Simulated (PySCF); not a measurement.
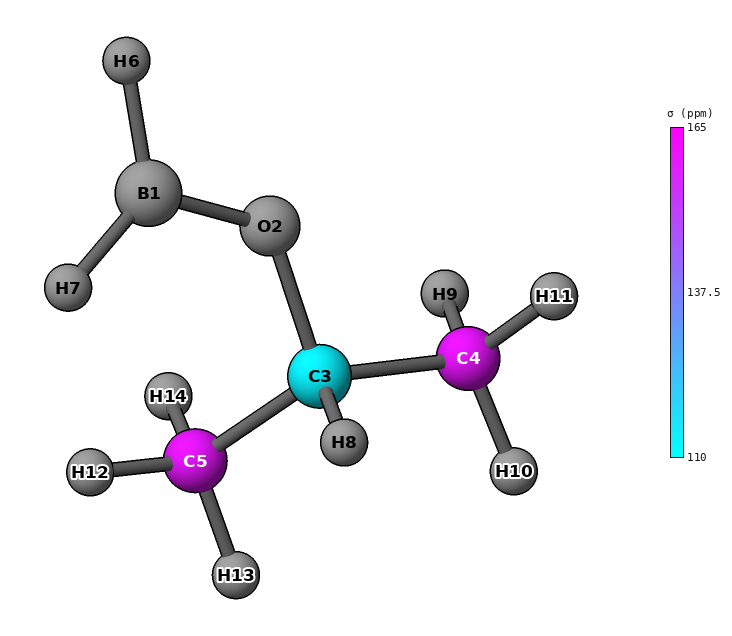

Atoms are coloured by their isotropic NMR shieldings (C only, the others grey). Geometry: a distorted geometry made from a computed GFN2-xTB structure, not a minimum. Properties computed with GIAO PBE0/pcSseg-1 NMR shielding, non-relativistic, gas phase (PySCF 2.14.0).

Give the isotropic NMR shieldings of the C atoms atom by atom.

| atom | σ (ppm) |
| --- | --- |
| C3 | 112.7 |
| C4 | 160.3 |
| C5 | 160.0 |

Cost: the PBE0/pcSseg-1 NMR shielding run behind this (14 atoms in its input) took 11 s of wall time on one thread (processor not recorded).
